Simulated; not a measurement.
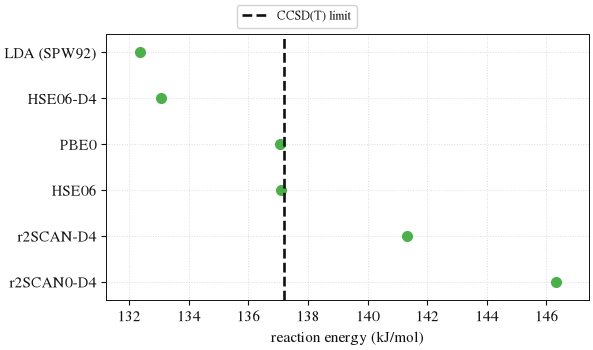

Electronic reaction energy of BH₂O₂F (OB(O)F) + SiH₃Br ([SiH3]Br) → BSiH₃OBrF (OB(F)[SiH2]Br) + H₂O (O) (SMILES in brackets) at several levels (functionals in def2-TZVPP unless a basis is named), isolated molecules at PBE0-D4 triple-zeta geometries, minima by their frequencies, no zero-point or thermal terms. The line is frozen-core CCSD(T) at the basis limit (MP2 extrapolated from triple and quadruple zeta, plus CCSD(T) less MP2 in a smaller set). No dispersion term is added to PBE0 and HSE06. The limit lies 5.4 kJ/mol from CCSD(T)/def2-TZVPP, so the line itself is uncertain by a part of that.

**Which level comes closest to the line (CCSD(T) limit), and which misses most?**

Closest HSE06 (137.1 kJ/mol), against 137.2 kJ/mol; farthest r2SCAN0-D4 (146.3 kJ/mol).

**What range do the values span, the line included?**

From 132.4 kJ/mol (LDA (SPW92)) to 146.3 kJ/mol (r2SCAN0-D4).

Note: no scalar relativity up to krypton; outer-core shells are correlated without core-valence functions, which makes the correlated values less sure; one conformer of each flexible molecule.
